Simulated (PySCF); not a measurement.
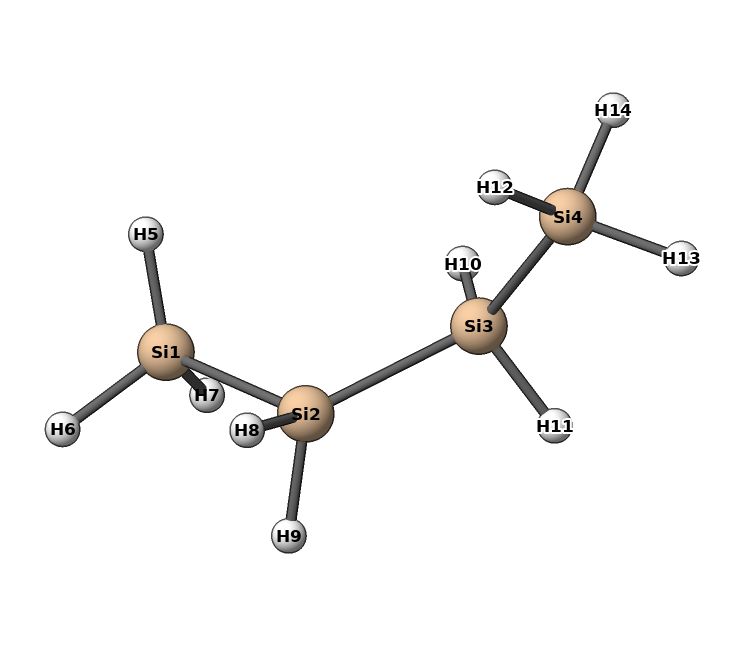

The questions are on isotropic NMR shieldings of the Si atoms. Geometry: a frame of a GFN2-xTB molecular-dynamics simulation, not a minimum. Level of theory: GIAO PBE0/pcSseg-1 NMR shielding, non-relativistic, gas phase (PySCF 2.14.0).

> Which Si atom is the most shielded (lowest chemical shift)?

Si3 (488.1 ppm).

> Which Si atom is the least shielded (highest chemical shift)?

Si1 (447.1 ppm).

> How wide is the range of Si shifts?

41.0 ppm.

List the isotropic NMR shieldings of the Si atoms.

| atom | σ (ppm) |
| --- | --- |
| Si1 | 447.1 |
| Si2 | 476.7 |
| Si3 | 488.1 |
| Si4 | 474.8 |

The PBE0/pcSseg-1 NMR shielding run behind this (14 atoms in its input) needed 33 s on one thread (processor not recorded).
